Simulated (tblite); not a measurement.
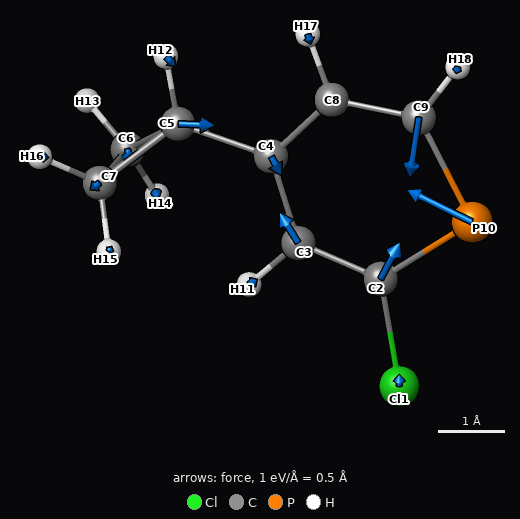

Starting geometry of C₈H₈ClP with the computed forces as blue arrows. The picture is a ball-and-stick view, seen at a tilt.

All numbers below come from GFN2-xTB geometry optimisation, gas phase in tblite 0.8.0. 

Question: Is this structure relaxed? If not, where do the atoms go?

Answer: It isn't relaxed: the largest force vector, on P10, is 2.30 eV/Å. The final displacements follow the starting forces only in part (cosine between the two patterns 0.59). The atom that moves furthest after the best rigid fit is P10 (0.10 Å). By element the largest moves are P 0.10 Å, H 0.10 Å, C 0.09 Å, Cl 0.09 Å. Among the contacts that change: C9–P10 1.823 → 1.734 Å, C2–P10 1.820 → 1.743 Å, C4–C5 1.527 → 1.477 Å, C3–C4 1.437 → 1.393 Å. Bond angles that change, for instance: C4–C8–C9 127.5° → 124.4°, C8–C9–P10 123.7° → 126.5°, C2–C3–C4 126.2° → 123.5°. The energy falls by 8.12 kcal/mol in 32 geometry steps. The run took 0.58 s on 1 thread of Intel(R) Xeon(R) Platinum 8488C (shared host).
